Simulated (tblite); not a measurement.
Saddle-point search, with input and output: C5H11Ge (charge −1)

C5H11Ge, charge −1, computed with GFN2-xTB saddle search (eigenvector following) and harmonic vibrations, gas phase (tblite 0.8.0).

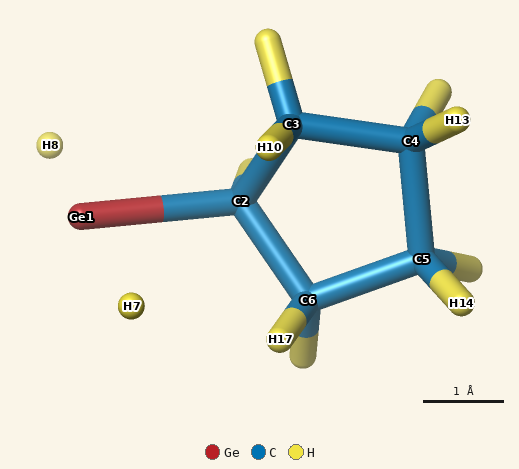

*The input geometry (stick view, seen on its broad side; atoms are numbered from 1 in the order of the input). Sticks mark near contacts.*

Bond lengths as drawn: C–C 1.52 to 1.54 Å, C–Ge 2.07 Å and C–H 1.09 to 1.10 Å.

Results in brief:

```json
{"quantity": "outcome", "value": "converged"}
{"quantity": "total energy", "value": "−500.9352 eV"}
{"quantity": "point group", "value": "Cs"}
{"quantity": "hardware", "value": "1 CPU thread, shared host"}
{"quantity": "wall time", "value": "4.6 s"}
{"quantity": "peak memory", "value": "0.2 GiB"}
```

Input file:
```
{"job": {"xc": "GFN2-xTB", "basis": "xTB", "kind": "saddle"}, "charge": -1, "multiplicity": 1}
Ge     2.784902    -0.175152     0.036609
C      0.747622    -0.536325     0.020095
C      0.077831     0.249789     1.141893
C     -1.414264     0.180510     0.806822
C     -1.471101     0.156829    -0.730279
C     -0.014101    -0.022620    -1.196831
H      2.300470     1.793065    -0.729047
H      3.049043    -2.111473     0.556932
H      0.543061    -1.604117     0.157616
H      0.427042     1.284192     1.089344
H      0.304351    -0.147361     2.135619
H     -1.836244    -0.743386     1.212833
H     -1.977162     1.017292     1.228607
H     -1.899703     1.081361    -1.123814
H     -2.097380    -0.669645    -1.078003
H      0.062996    -0.693960    -2.055837
H      0.412636     0.941001    -1.472560
```

The first line tells a small driver script what to run in tblite; the rest is the geometry in Å.

Launch command:
```bash
OMP_NUM_THREADS=1 python <driver script> task.json out
```

Output:
```
step      E/eV     max force
  0    -500.92181   0.0232
  1    -500.92681   0.0220
  2    -500.93065   0.0313
  3    -500.93316   0.0473
  4    -500.93448   0.0372
  5    -500.93411   0.1122
  6    -500.93501   0.0107
  7    -500.93511   0.0246
  8    -500.93518   0.0070
  9    -500.93520   0.0078
 10    -500.93521   0.0024
lowest wavenumbers (cm-1): -337.9 46.3 101.2 134.0 216.0 244.2
```

Trajectory as extended XYZ (Å, eV, eV/Å), 6 of the 11 frames kept, from step=0 to step=10:
```
17
Properties=species:S:1:pos:R:3:forces:R:3 step=0 energy=-500.92181
Ge    2.7849   -0.1752    0.0366    0.0000   0.0000  -0.0030
C     0.7476   -0.5363    0.0201    0.0000   0.0010   0.0030
C     0.0778    0.2498    1.1419   -0.0010  -0.0030   0.0030
C    -1.4143    0.1805    0.8068   -0.0010   0.0050  -0.0010
C    -1.4711    0.1568   -0.7303    0.0010   0.0020  -0.0010
C    -0.0141   -0.0226   -1.1968    0.0000  -0.0100   0.0000
H     2.3005    1.7931   -0.7290   -0.0100   0.0060   0.0170
H     3.0490   -2.1115    0.5569    0.0130  -0.0030  -0.0190
H     0.5431   -1.6041    0.1576    0.0000  -0.0030   0.0060
H     0.4270    1.2842    1.0893    0.0020   0.0020   0.0000
H     0.3044   -0.1474    2.1356   -0.0040   0.0020   0.0000
H    -1.8362   -0.7434    1.2128   -0.0050   0.0060   0.0010
H    -1.9772    1.0173    1.2286    0.0010   0.0060  -0.0040
H    -1.8997    1.0814   -1.1238    0.0040  -0.0010  -0.0030
H    -2.0974   -0.6696   -1.0780   -0.0020   0.0000   0.0000
H     0.0630   -0.6940   -2.0558    0.0000  -0.0070   0.0050
H     0.4126    0.9410   -1.4726    0.0030  -0.0040  -0.0030
17
Properties=species:S:1:pos:R:3:forces:R:3 step=2 energy=-500.93065
Ge    2.7804   -0.1824    0.0025   -0.0160   0.0030  -0.0060
C     0.7453   -0.5528    0.0419    0.0020   0.0000   0.0070
C     0.0760    0.2624    1.1428   -0.0010   0.0000   0.0030
C    -1.4150    0.2078    0.7990   -0.0040   0.0020  -0.0020
C    -1.4632    0.1491   -0.7374   -0.0010   0.0020   0.0050
C    -0.0064   -0.0606   -1.1910    0.0010  -0.0050   0.0050
H     2.2195    1.8560   -0.5579    0.0080  -0.0210   0.0190
H     3.0945   -2.1333    0.4054    0.0010   0.0240  -0.0200
H     0.5374   -1.6173    0.2012   -0.0010   0.0010   0.0040
H     0.4409    1.2892    1.0704   -0.0010  -0.0070   0.0000
H     0.2882   -0.1183    2.1464   -0.0020   0.0050  -0.0050
H    -1.8564   -0.6990    1.2242    0.0020   0.0140  -0.0050
H    -1.9661    1.0644    1.1967    0.0080  -0.0070  -0.0090
H    -1.8754    1.0706   -1.1548    0.0030  -0.0070   0.0000
H    -2.0991   -0.6763   -1.0705    0.0000   0.0000   0.0010
H     0.0674   -0.7527   -2.0341    0.0010  -0.0020   0.0050
H     0.4319    0.8930   -1.4846    0.0030  -0.0030  -0.0020
17
Properties=species:S:1:pos:R:3:forces:R:3 step=4 energy=-500.93448
Ge    2.7775   -0.1981   -0.0525   -0.0240   0.0130  -0.0100
C     0.7440   -0.5596    0.0573    0.0080  -0.0020   0.0020
C     0.0755    0.2728    1.1450   -0.0070  -0.0010   0.0020
C    -1.4155    0.2482    0.7897   -0.0210  -0.0050  -0.0040
C    -1.4605    0.1128   -0.7434   -0.0210   0.0010   0.0060
C     0.0016   -0.0737   -1.1832   -0.0040   0.0010   0.0000
H     2.1888    1.8937   -0.3717    0.0180  -0.0250   0.0060
H     3.1036   -2.1579    0.2532   -0.0010   0.0190   0.0000
H     0.5294   -1.6216    0.2254    0.0000  -0.0010  -0.0010
H     0.4626    1.2899    1.0692   -0.0020  -0.0030   0.0020
H     0.2690   -0.1049    2.1531    0.0000   0.0010  -0.0020
H    -1.8949   -0.6177    1.2588    0.0100   0.0300  -0.0160
H    -1.9361    1.1450    1.1380    0.0170  -0.0290  -0.0160
H    -1.9056    0.9958   -1.2102    0.0130  -0.0300   0.0170
H    -2.0641   -0.7534   -1.0337    0.0160   0.0290   0.0130
H     0.0949   -0.7605   -2.0293    0.0000   0.0030   0.0030
H     0.4296    0.8890   -1.4657   -0.0010  -0.0020  -0.0010
17
Properties=species:S:1:pos:R:3:forces:R:3 step=6 energy=-500.93501
Ge    2.7771   -0.1963   -0.0554    0.0000  -0.0010   0.0000
C     0.7442   -0.5579    0.0580    0.0000   0.0000   0.0000
C     0.0739    0.2705    1.1477   -0.0010   0.0010   0.0010
C    -1.4168    0.2584    0.7872   -0.0050   0.0000   0.0010
C    -1.4613    0.1003   -0.7430   -0.0050   0.0000  -0.0010
C     0.0025   -0.0689   -1.1815   -0.0020   0.0010  -0.0010
H     2.2010    1.8902   -0.3556    0.0000   0.0000   0.0000
H     3.1014   -2.1610    0.2276    0.0000   0.0010  -0.0010
H     0.5304   -1.6207    0.2215    0.0000   0.0000   0.0000
H     0.4670    1.2860    1.0812   -0.0010  -0.0020   0.0010
H     0.2611   -0.1149    2.1540    0.0000   0.0000  -0.0010
H    -1.9108   -0.5911    1.2690    0.0030   0.0080  -0.0040
H    -1.9245    1.1679    1.1185    0.0040  -0.0070  -0.0040
H    -1.9231    0.9667   -1.2227    0.0030  -0.0090   0.0050
H    -2.0486   -0.7810   -1.0184    0.0060   0.0080   0.0030
H     0.1040   -0.7481   -2.0325    0.0000   0.0020   0.0020
H     0.4226    0.8999   -1.4555   -0.0010  -0.0020   0.0010
17
Properties=species:S:1:pos:R:3:forces:R:3 step=8 energy=-500.93518
Ge    2.7772   -0.1983   -0.0584    0.0000   0.0000   0.0000
C     0.7440   -0.5581    0.0551    0.0000   0.0000   0.0000
C     0.0744    0.2650    1.1495   -0.0010   0.0010   0.0010
C    -1.4163    0.2739    0.7840   -0.0030   0.0000   0.0010
C    -1.4623    0.0832   -0.7425   -0.0030   0.0010   0.0000
C     0.0028   -0.0608   -1.1809   -0.0010   0.0000   0.0000
H     2.2038    1.8926   -0.3335    0.0000   0.0000   0.0000
H     3.0991   -2.1657    0.2070    0.0000   0.0000   0.0000
H     0.5290   -1.6217    0.2112    0.0000   0.0000   0.0000
H     0.4783    1.2769    1.0961   -0.0010  -0.0020   0.0000
H     0.2531   -0.1327    2.1526    0.0000   0.0000  -0.0010
H    -1.9317   -0.5516    1.2842    0.0020   0.0050  -0.0030
H    -1.9033    1.2025    1.0922    0.0030  -0.0060  -0.0020
H    -1.9492    0.9254   -1.2402    0.0010  -0.0040   0.0020
H    -2.0255   -0.8201   -0.9957    0.0030   0.0040   0.0020
H     0.1145   -0.7269   -2.0411    0.0000   0.0000   0.0000
H     0.4120    0.9167   -1.4397    0.0000  -0.0010   0.0000
17
Properties=species:S:1:pos:R:3:forces:R:3 step=10 energy=-500.93521
Ge    2.7772   -0.1983   -0.0588    0.0000   0.0000   0.0000
C     0.7440   -0.5584    0.0533    0.0000   0.0000   0.0000
C     0.0746    0.2613    1.1506    0.0000   0.0000   0.0000
C    -1.4159    0.2813    0.7824   -0.0010   0.0000   0.0010
C    -1.4628    0.0756   -0.7421    0.0000   0.0000   0.0010
C     0.0027   -0.0570   -1.1809    0.0000   0.0000   0.0000
H     2.2038    1.8936   -0.3261    0.0000   0.0000   0.0000
H     3.0990   -2.1667    0.1999    0.0000   0.0000   0.0000
H     0.5288   -1.6226    0.2053    0.0000   0.0000   0.0000
H     0.4840    1.2713    1.1045    0.0000  -0.0010   0.0000
H     0.2490   -0.1433    2.1516    0.0000   0.0000  -0.0010
H    -1.9421   -0.5320    1.2909    0.0010   0.0020  -0.0010
H    -1.8921    1.2188    1.0794    0.0010  -0.0020  -0.0010
H    -1.9609    0.9064   -1.2474   -0.0010   0.0010   0.0000
H    -2.0147   -0.8372   -0.9847    0.0000  -0.0010   0.0000
H     0.1186   -0.7171   -2.0451    0.0000   0.0000  -0.0010
H     0.4070    0.9243   -1.4327    0.0000   0.0010   0.0000
```

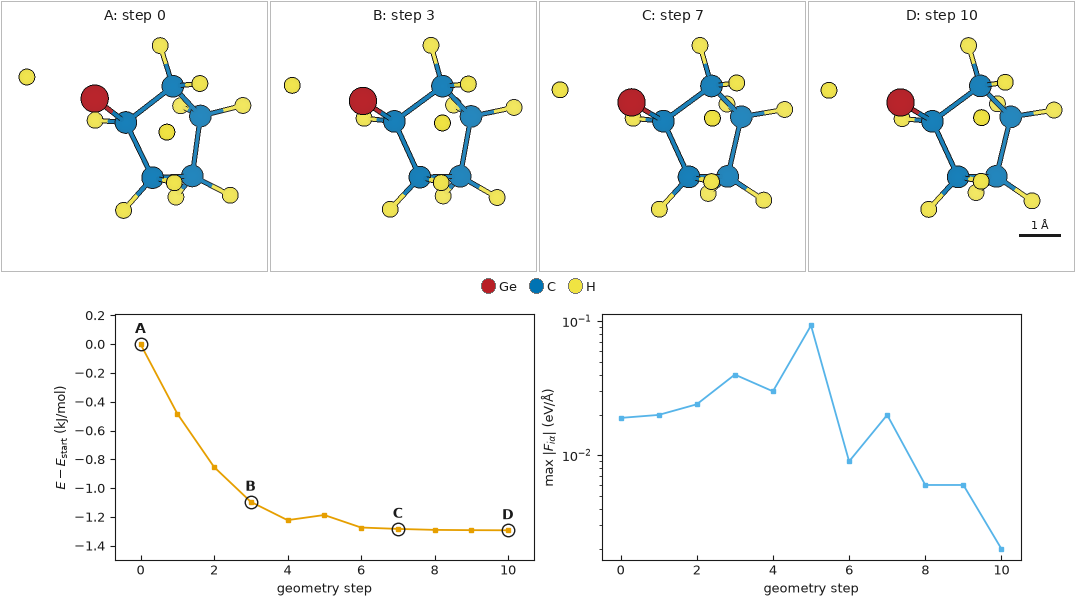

*Frames of the saddle-point search (ball-and-stick view, seen at a tilt) above the curves, on which the letters mark them (steps are counted from 0).*

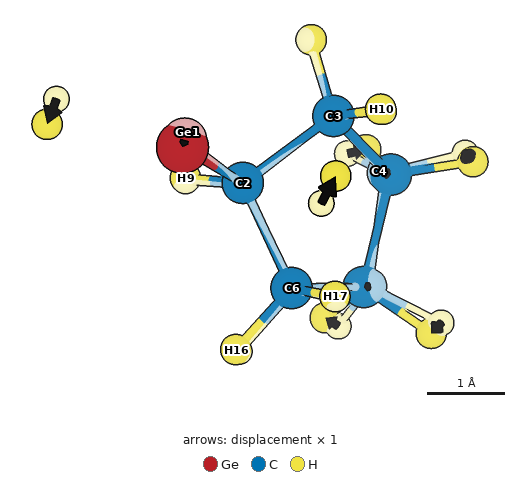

*Start (faint) and end (solid) with the displacements as black arrows, at true length (ball-and-stick view, seen at a tilt). The two geometries are laid on each other by the best rigid fit.*

H7 moves most after the best rigid fit: 0.42 Å. By element the largest moves are H 0.42 Å, C 0.10 Å, Ge 0.10 Å. Distances before and after: C3–C4 1.531 → 1.535 Å. Among the angles that change: Ge1–C2–C6 116.1° → 112.1°, Ge1–C2–C3 109.7° → 112.2°. After 10 geometry steps the energy has fallen by 1.29 kJ/mol. The largest force component goes from 0.019 to 0.002 eV/Å. (Atoms are counted from 1 in the order of the input.)

Hardware used: one thread of Arm Neoverse N1. The machine was shared with other jobs.
